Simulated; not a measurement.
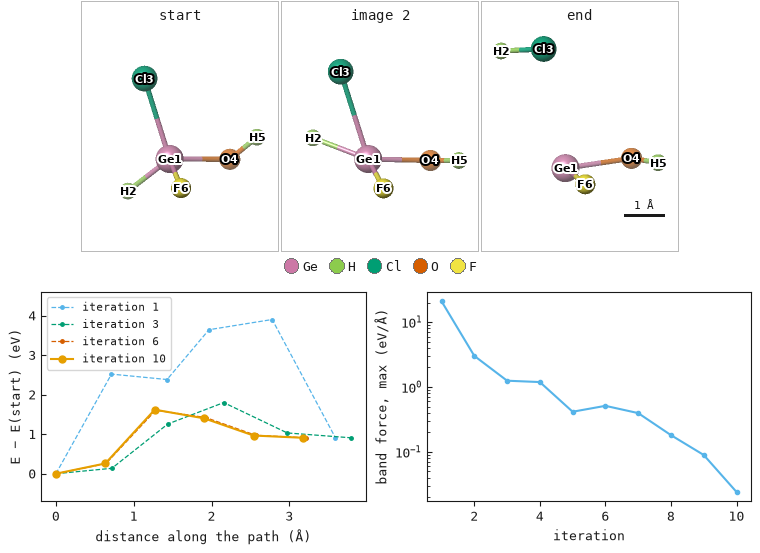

A nudged-elastic-band calculation for GeH2OClF. Images are numbered from 0 (start) to 5 (end). The plot follows the band through its iterations. Style: ball-and-stick. Shown from a free direction.

Method: RKS PBE-D4/def2-SVP. Set-up: 4 movable images; no climbing image; force threshold 0.03 eV/Å; iteration limit 60; starting path through a guess of the saddle point.

**Did the band converge, and can the barrier be trusted?**

The run is converged, with reservations. The band converged in 10 iterations. The largest component of the band force went from 21 to 0.024 eV/Å. No image climbed, so unless symmetry puts the highest image on the saddle point, the true maximum along this path can be higher. The first iteration put the highest image at 3.90 eV. The highest point, image 2, lies 1.62 eV above the start and 0.71 eV above the end; the end is at +0.91 eV relative to the start.

The run took 54 s on 2 threads of Arm Neoverse V1, on a shared host, peak memory 0.13 GiB.
